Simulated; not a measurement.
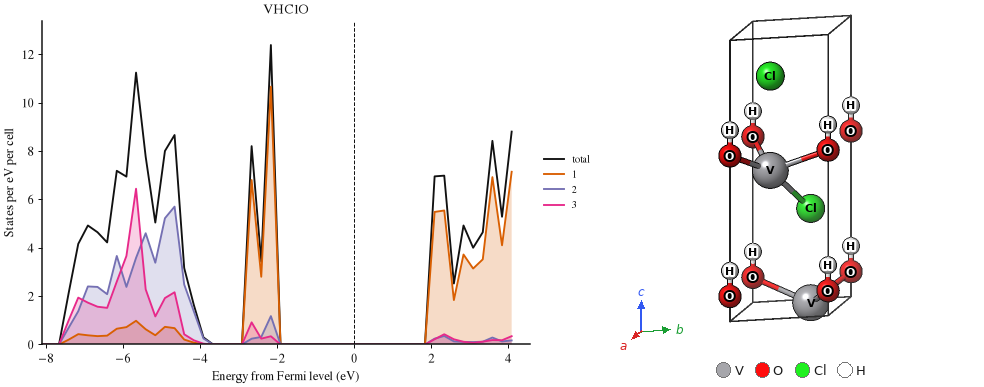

Density of states, beside the structure. Energies are counted from the Fermi level. The partial curves are projected on Löwdin-orthogonalised atomic shells.

Structure: VHClO, space group P6_3mc (No. 186), 8 atoms in the cell.

Computed with an electronic-structure code: DFT with PBE, PAW plane waves, Ueff = 3.73 eV on V d, spin-polarised, 8×8×3 k mesh, 420 eV cutoff.

Question: The numbered curves are projections. Which is which? The candidates: Cl 3p, O 2p, V 3d.

Answer: 1 is V 3d; 2 is Cl 3p; 3 is O 2p.

Question: Is there a gap at the Fermi level, and how wide?

Answer: There is a gap; over the k points computed it is 3.99 eV.

The run kept no symmetry, so the electronic state (orbital or magnetic order) can be less symmetric than the lattice. The structure was built from a prototype or by substitution, so it need not be a known phase. The atoms aren't at rest in this cell (largest force 6.9 eV/Å), so the relaxed material can differ. The cell is at 15 GPa in this functional.

Time and hardware: the run behind this (8 atoms in its input) took 4.7 min on one thread (processor not recorded). The program was a development build.
